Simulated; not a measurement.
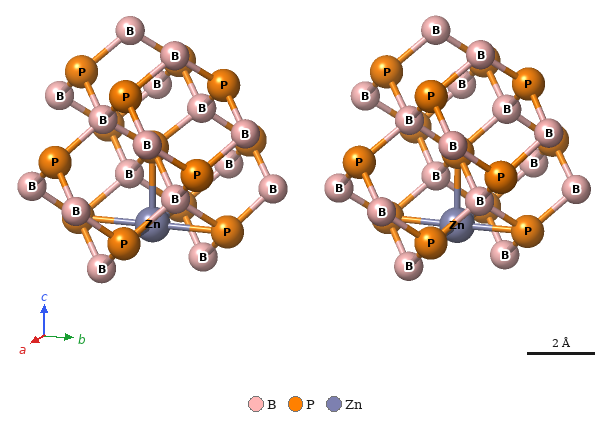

Two geometries of a defect cell of composition B₃₂P₃₂Zn, drawn at one scale. One is the start of a relaxation, the other its converged end. Style: ball-and-stick. Shown: the atoms within 4.2 Å of the atom that moves most (axes of the cell of the calculation (origin shifted)), slightly off an axis.

Method: DFT, PBEsol, PAW, plane waves. (plane-wave cutoff 420 eV; k-point mesh 1 × 1 × 1; mesh shifted by (0.25, 0.25, 0.25); no spin polarisation; atoms relaxed in a fixed cell; force threshold 0.03 eV/Å; at most 80 steps)

Question: Which geometry has the lower energy?

Answer: The left one is the relaxed one. After 4 accepted moves (5 points after the start) the energy has fallen by 2.537 eV per cell of the calculation. Largest force component: 3.8 eV/Å at the start, 0.027 eV/Å at the end. The line search rejected the trial step at point 3 of the run. The largest move is that of a P atom, 0.16 Å along +c. By element the largest moves are P 0.16 Å, B 0.13 Å, Zn 0.02 Å. The cell doesn't change. Among the contacts that change: B–P 1.922 → 2.076 Å, B–Zn 1.920 → 2.054 Å, P–Zn 2.254 → 2.386 Å, B–P 1.921 → 2.046 Å. Bond angles that change, for instance: B–P–B 107.3° → 115.2°, P–B–P 112.4° → 107.2°, B–P–Zn 127.1° → 122.4°. Cost: 10 s on 1 × NVIDIA H100 80GB HBM3 with 2 threads of AMD EPYC 7R13 Processor, peak memory 1.3 GiB.
